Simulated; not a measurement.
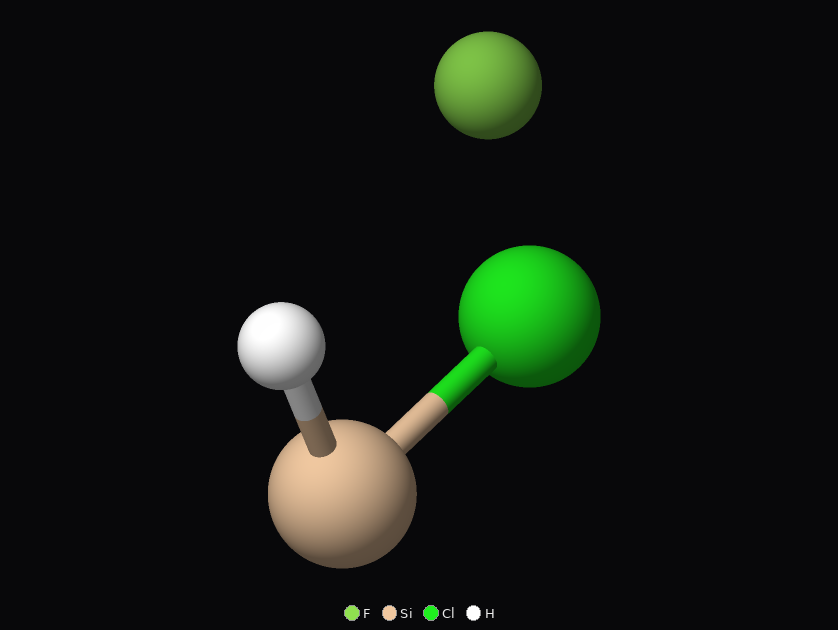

The species has charge −1 and is a spin singlet. The computed structure is the end point of a PBE0-D4/def2-TZVPD optimisation. No frequency run is at hand to confirm it as a minimum. Method: RKS PBE0-D4/def2-TZVPPD.

Give the HOMO energy (Kohn–Sham orbital) at this level.

−1.38 eV.

Time and hardware: the PBE0-D4/def2-TZVPPD run behind this (4 atoms in its input) took 1.9 s of wall time on 2 threads of Arm Neoverse V1. The host was shared with other jobs. The program was a development build.
